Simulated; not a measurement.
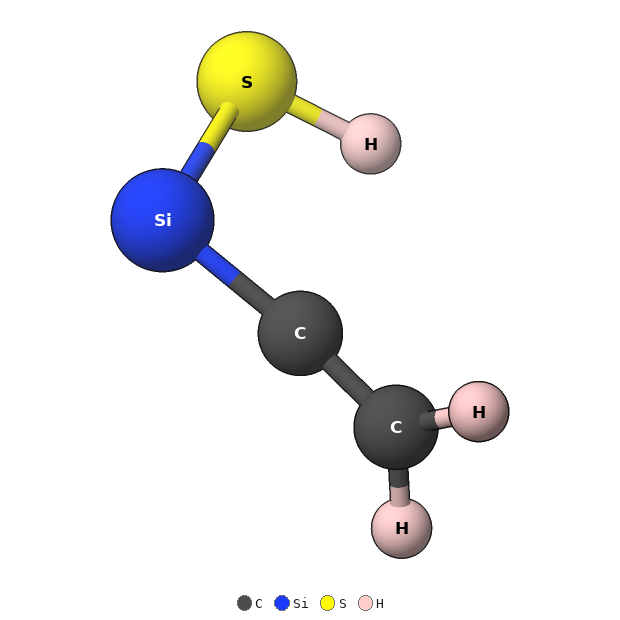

State: charge −1, singlet. The computed structure is the end point of a PBE-D4/def2-SVPD optimisation. No frequency run is at hand to confirm it as a minimum. Method: RKS PBE-D4/def2-SVPD.

> What is the dispersion correction?

−19.0 kJ/mol.

Cost: the run behind this (7 atoms in its input) took 54 s of wall time on 2 threads of Arm Neoverse V1. The host was shared, so the time is rough. The program was a development build.
